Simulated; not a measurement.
## Electronic structure of AlH7N2O in real space

```csv
atom,x (Å),y (Å),z (Å)
Al,0.0528,-0.5747,0.0582
N,0.1955,-0.2088,2.0753
H,-0.5953,0.3145,2.4489
H,1.0521,0.3076,2.2732
N,1.6057,0.0912,-0.6052
H,2.4561,-0.4520,-0.7059
H,1.5875,0.8074,-1.3231
H,-1.2434,0.2701,-0.3622
O,-0.0723,-2.2966,0.3637
H,-0.1959,-2.8841,-0.3917
H,0.2357,-1.1180,2.5380
```

All numbers below come from RKS B3LYP-D4/6-31G*.

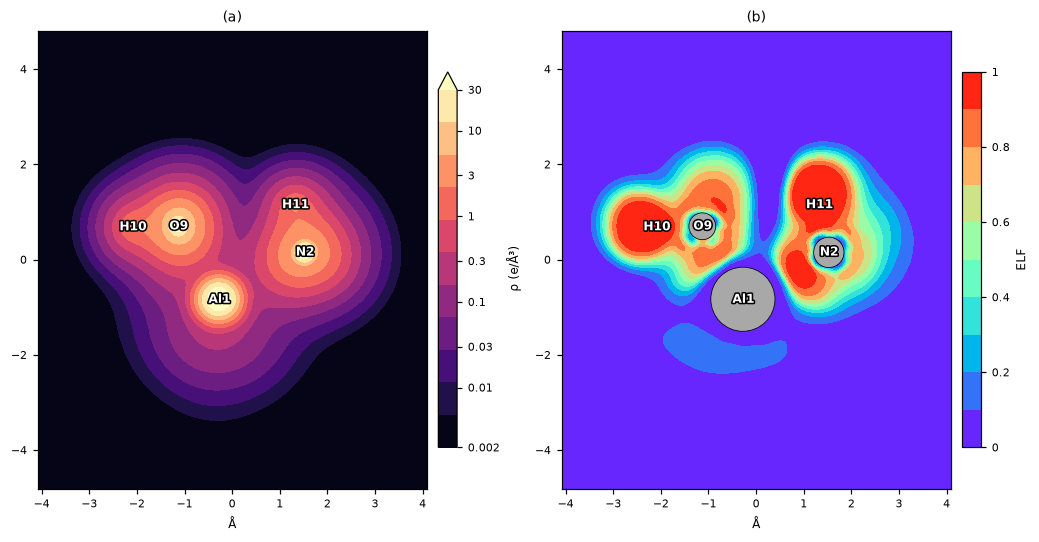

Figure 1. (a) total electron density; (b) ELF on the plane of atoms N2, Al1 and O9. Grey discs cover the atomic cores in the ELF map.

### What does the map show?

- Atoms in the plane: Al, N, O and H.
- Al–O (1.75 Å): ρ at the midpoint is about 0.76 e/Å³; the ELF peaks at about 0.90 in the valence shell of O, 0.7 Å from its nucleus, and is about 0.45 at the midpoint.
- O–H (0.96 Å): ρ at the midpoint is about 3.5 e/Å³; the ELF climbs to about 1 towards the hydrogen, as it does in any bond to H (a covalent bond by its length).
- Al–N (2.05 Å): ρ at the midpoint is about 0.47 e/Å³; the ELF peaks at about 0.95 in the valence shell of N, 0.6 Å from its nucleus, and is about 0.75 at the midpoint.
- N–H (1.02 Å): ρ at the midpoint is about 2.8 e/Å³; the ELF climbs to about 1 towards the hydrogen; an ordinary covalent bond to hydrogen.
- The ELF also peaks beside O9, away from the bonds: lone-pair regions.

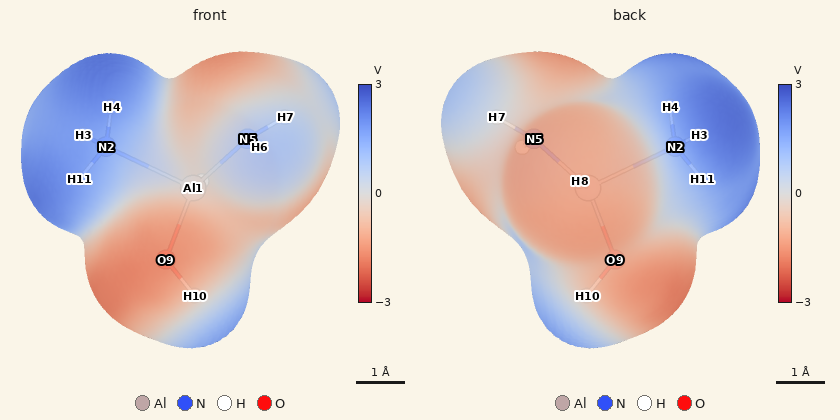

Figure 2. The molecular electrostatic potential painted on the density surface at 0.002 e/bohr³, seen from the front and from behind; red is negative and blue positive.

### Where is the surface potential most negative and most positive?

The most negative region (about −1.8 V) lies over O9, the most positive (about +2.5 V) over H3. O9 is a likely acceptor of a hydrogen bond.

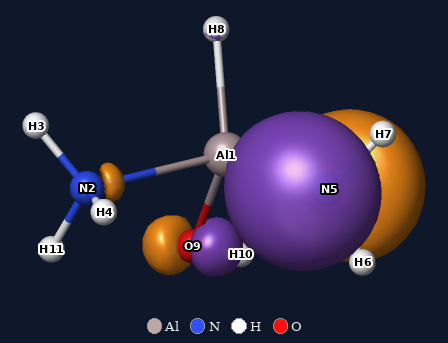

Figure 3. The HOMO at ±0.15 Å⁻³ᐟ² (orange and purple are the two phases), seen from one side.

### Where does this orbital lie, and at what energy?

It lies mainly on N5 (about 70 %); largely a lone pair of N5. Its energy is −5.67 eV.

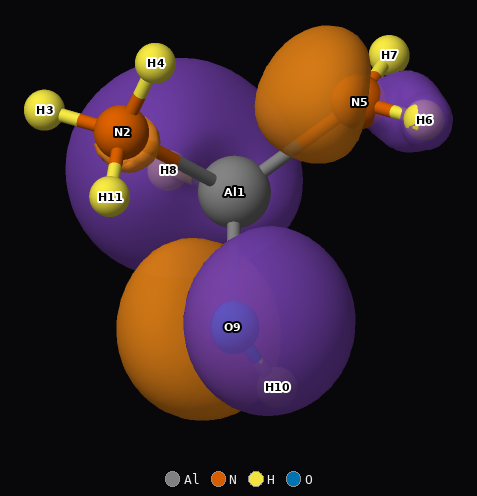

Figure 4. The HOMO−1 at ±0.08 Å⁻³ᐟ² (orange and purple are the two phases), seen at a tilt.

### Where does this orbital lie, and at what energy?

Its weight (Hirshfeld) is mainly on O9 (about 50 %), H8 (about 25 %), Al1 (about 15 %) and N5 (about 5 %). Its energy is −6.81 eV.

Cost: the B3LYP-D4/6-31G* relaxation behind this (11 atoms in its input) took 36 s of wall time on one thread of AMD EPYC 9R45 (Zen 5), with a peak memory of 0.17 GiB. Command: `dft run input.yaml --threads 1 --pin off --max-ram 2048MiB --backend cpu --events-out ev --progress --plain --runs-dir out`. The host was shared, so the time is rough. The program was a development build.
